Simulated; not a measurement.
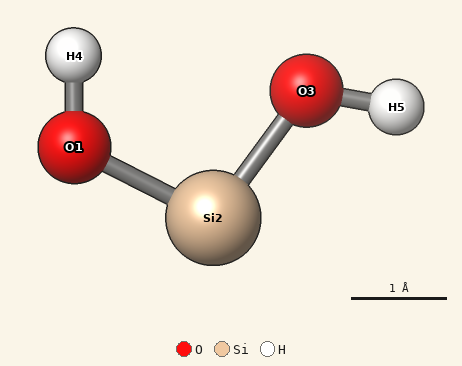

*The input geometry (ball-and-stick view, seen on its broad side; atoms are numbered from 1 in the order of the input).*

# Single-point calculation of SiH₂O₂

The run: single-point calculation of SiH₂O₂. Method and program: B3LYP/6-31G*, RKS.

Input
```yaml
crystal:
  periodic: [false, false, false]
  atoms:
    - {symbol: O, position_ang: [2.796700, 0.260380, 6.053260]}
    - {symbol: Si, position_ang: [4.181900, 0.509920, 5.207610]}
    - {symbol: O, position_ang: [3.630540, 1.629520, 4.108890]}
    - {symbol: H, position_ang: [2.015050, 0.754550, 5.782030]}
    - {symbol: H, position_ang: [4.275350, 1.950470, 3.474140]}
basis:
  gaussian:
    orbitals: "6-31G*"
    ghost_atoms: [{symbol: C, position_ang: [-0.251680, 0.091840, -0.115040]}, {symbol: K, position_ang: [2.057720, -0.751160, 0.940960]}, {symbol: H, position_ang: [-1.101380, -0.115960, 0.548560]}, {symbol: H, position_ang: [-0.462380, -0.398860, -1.074440]}, {symbol: H, position_ang: [-0.242280, 1.174140, -0.300040]}]
magnetization:
  spin_polarized: false
  initial_magnetization: 0
hamiltonian:
  xc: {name: B3LYP}
```

Run on 1 thread of Intel Xeon @ 2.70GHz, 189 GiB of memory available, shared host.

Launch command:
```bash
dft run in.yaml --threads 1 --pin off --max-ram 2610MiB --events-out events.jsonl --progress --plain --runs-dir runs
```

Log
```
Functional definition: B3LYP
  name "B3LYP"
  parameter a0 = 0.2
  parameter ax = 0.72
  parameter ac = 0.81
  exchange = (1 - a0 - ax)*slater_x + ax*b88_x + a0*exact_x
  correlation = (1 - ac)*vwn_rpa_c + ac*lyp_c
1086 factors; their error is unknown
mean field evaluation 1: about -11997.1784 eV, gradient 7.0e1 eV
mean field evaluation 2: about -11975.7544 eV, gradient 1.3e2 eV
mean field evaluation 4: about -12005.4480 eV, gradient 2.6e0 eV
mean field evaluation 8: about -12005.4624 eV, gradient 2.5e-2 eV
mean field -12005.47088079 eV, -441.1929172685 hartree, gradient 8.5e-5 eV, S^2 0.000000; 0 other end points of the search recorded, 0 dependent functions left out
reference -12005.47136054 eV, -441.1929348992 hartree; 16, 16 occupied and 93, 93 virtual orbitals, 1086 factors
Total energy: -12005.47136054 eV, -441.1929348992 hartree
```

Results in brief

- outcome: converged
- total energy: −441.192935 hartree
- basis functions: 109
- SCF solution under orbital rotations: stable
- wall time: 2.7 s
- peak memory: 0.18 GiB
